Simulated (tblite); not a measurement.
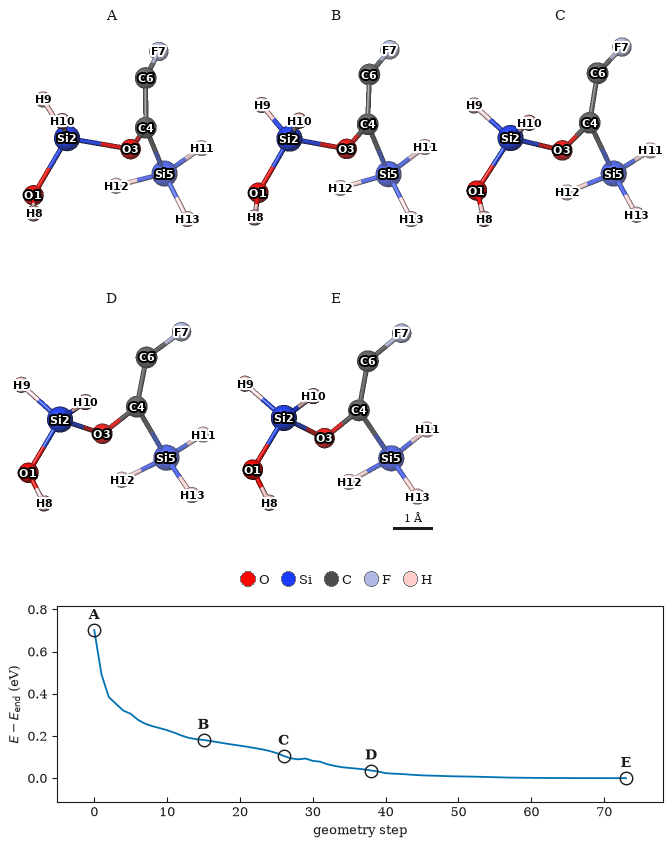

Frames of a relaxation of C$_{2}$H$_{6}$FO$_{2}$Si$_{2}$ (multiplicity 2), marked on the history of the run. A ball-and-stick model, seen from a free direction.

Level of theory: GFN2-xTB geometry optimisation, gas phase in tblite 0.8.0. 

**What happens along the run?**

The largest move after the best rigid fit is that of O3, 1.05 Å. By element the largest moves are O 1.05 Å, H 0.78 Å, F 0.68 Å, C 0.34 Å, Si 0.20 Å. Near-neighbour distances that change, for instance: O1–Si2 1.721 → 1.617 Å, Si2–O3 1.731 → 1.640 Å, C4–Si5 1.873 → 1.931 Å, O3–C4 1.394 → 1.349 Å. Bond angles that change, for instance: Si2–O3–C4 115.9° → 128.9°, Si2–O1–H8 108.8° → 121.4°, O3–C4–Si5 117.5° → 106.5°. Among other motions, groups turn about Si2–O3 by about 70°, O3–C4 by about 60°, O1–Si2 by about 60°. Over 73 geometry steps the energy falls by 0.702 eV. From step 0 to 15: H10 moves most (0.34 Å), energy −0.521 eV. From step 15 to 26: O and H atoms move most (0.35 Å), energy −0.075 eV. From step 26 to 38: O3 moves most (0.40 Å), energy −0.069 eV. From step 38 to 73: H10 moves most (0.21 Å), energy −0.036 eV.

Time and hardware: the GFN2-xTB geometry optimisation behind this (13 atoms in its input) took 0.48 s of wall time on one thread of Arm Neoverse V1, with a peak memory of 0.18 GiB. The host was shared with other jobs.
